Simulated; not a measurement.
**RbLuSe2: density, localisation and related maps**

```
CELL_PARAMETERS angstrom
4.06692 0.00000 0.00000
-2.03346 3.52206 0.00000
0.00000 0.00000 22.88089
ATOMIC_POSITIONS crystal
Rb 0.33333 0.66667 0.16667
Rb 0.00000 0.00000 0.50000
Rb 0.66667 0.33333 0.83333
Lu 0.00000 0.00000 0.00000
Lu 0.66667 0.33333 0.33333
Lu 0.33333 0.66667 0.66667
Se 0.00000 0.00000 0.26915
Se 0.66667 0.33333 0.60249
Se 0.33333 0.66667 0.93582
Se 0.66667 0.33333 0.06418
Se 0.33333 0.66667 0.39751
Se 0.00000 0.00000 0.73085
```

Space group R-3m; a generated structure, not necessarily the stable one; built by placing these elements on a known structure type; not relaxed (largest force 0.5 eV/Å); computed pressure about 5 GPa in this cell.

Level of theory: DFT PBE, scalar-relativistic, plane waves, PAW.

Core electrons are frozen (PAW), and the valence fields are smoothed inside the atomic spheres.

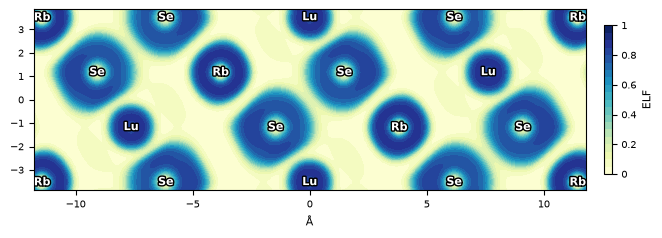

Figure 1. ELF on the (110) plane of the conventional cell.

Q: Describe what can be read from this map.

A: Atoms in the plane: Rb, Lu and Se.
Lu–Se (2.77 Å): the ELF is about 0.40 at the midpoint.
Rb–Se (3.32 Å): the ELF is about 0.10 at the midpoint; a largely ionic contact.
The features right at Rb and Lu lie inside the PAW spheres, where the map follows smoothed inner orbitals and isn't to be read closely.

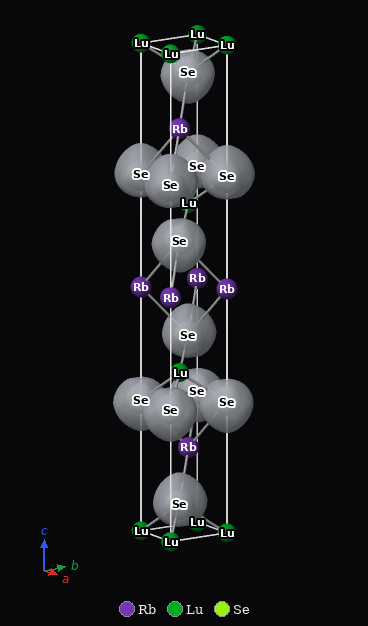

Figure 2. Isosurface of the ELF at 0.75 (grey), seen slightly off an axis. Only the valence region is drawn (cores and ρ < 0.01 e/Å³ removed). Sticks mark near contacts.

Q: Where are the electrons localised?

A: The surface consists of six regions wrapped around Se (the valence shell of each), counted in one cell of 12 atoms. Any copies at cell faces, edges or corners count once.

Q: Does the calculation make it a metal, or give it a gap?

A: It is gapped, with a Kohn–Sham gap of 1.9 eV on the k-point mesh (the band edges may lie off the mesh, which would make the gap smaller).

Timing: the PBE single point behind this (4 atoms in its input) took 7.4 s on 4 threads of Intel Xeon Platinum 8259CL (Skylake/Cascade Lake), with a peak memory of 0.7 GiB. Command: `dft run input.yaml --threads 4 --pin off --max-ram 10240MiB --backend cpu --events-out ev --progress --plain --runs-dir out`. The host was shared, so the time is rough. The program was a development build.
